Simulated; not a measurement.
## BF3 (charge +1): single-point calculation

BF3, charge +1, multiplicity 2, computed with MP2/aug-cc-pVDZ, UHF.

The geometry is that of the parent species in another charge or spin state. The geometry comes from this level: PBE0-D4/def2-TZVP.

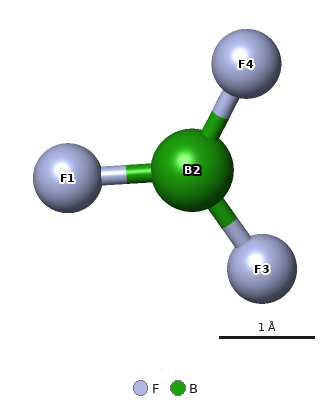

**Figure 1.** The structure (ball-and-stick view, seen at a tilt; atoms are numbered from 1 in the order of the input). Bond lengths as drawn: B–F 1.31 Å.

## Input
```yaml
crystal:
  periodic: [false, false, false]
  atoms:
    - {symbol: F, position_ang: [0.543870, 0.210740, 1.174280]}
    - {symbol: B, position_ang: [0.000020, -0.000000, 0.000010]}
    - {symbol: F, position_ang: [-0.265170, -1.223510, -0.389620]}
    - {symbol: F, position_ang: [-0.278730, 1.012770, -0.784660]}
basis:
  gaussian: {orbitals: aug-cc-pVDZ}
total_charge: 1
magnetization: {spin_polarized: true, initial_magnetization: 1}
correlation: {method: mp2}
scf: {lower_state_search: full}
```

Launch command:
```bash
dft run input.yaml --threads 1 --pin off --max-ram 3480MiB --events-out events.jsonl --progress --plain --runs-dir runs
```

## What the program printed
```
Functional definition: HF
  name "HF"
  exchange = exact_x
  correlation = 0
857 factors; integrals over basis functions are off by at most 1.9e-4 eV
mean field evaluation 1: about -8775.7004 eV, gradient 3.0e1 eV
mean field evaluation 2: about -8775.7009 eV, gradient 3.0e1 eV
mean field evaluation 4: about -8778.7555 eV, gradient 2.1e0 eV
mean field evaluation 8: about -8778.7958 eV, gradient 7.2e-2 eV
mean field evaluation 16: about -8779.9797 eV, gradient 5.5e-1 eV
mean field evaluation 32: about -8779.9855 eV, gradient 6.4e-2 eV
mean field evaluation 64: about -8779.8573 eV, gradient 4.2e0 eV
mean field evaluation 96: about -8779.2076 eV, gradient 1.7e0 eV
mean field evaluation 128: about -8779.5491 eV, gradient 1.0e-1 eV
mean field -8779.98717148 eV, -322.6585772627 hartree, gradient 2.9e-6 eV, S^2 0.755693; 14 other end points of the search recorded, 0 dependent functions left out
4 core orbitals not correlated: weight in the atoms' cores, before any rotation towards them, 1.000 or more for the frozen orbitals, at most 0.000 for the correlated occupied ones
reference -8779.98717148 eV, -322.6585772627 hartree; 12, 11 occupied and 76, 77 virtual orbitals, 857 factors
second order -17.06282590 eV of doubles, -0.00000000 eV of singles
Total energy: -8797.04999738 eV, -323.2856245490 hartree
```

## Results in brief

| quantity | value |
| --- | --- |
| outcome | converged |
| total energy | −323.285625 hartree |
| SCF energy | −322.658577 hartree |
| MP2 energy | −323.285625 hartree |
| correlation energy | −0.627047 hartree |
| basis functions | 92 |
| ⟨S²⟩ | 0.756 |
| SCF solution under orbital rotations | stable |
| hardware | 1 thread of Arm Neoverse V1, 24 GiB of memory available, shared host |
| wall time | 11 s |
| peak memory | 0.16 GiB |
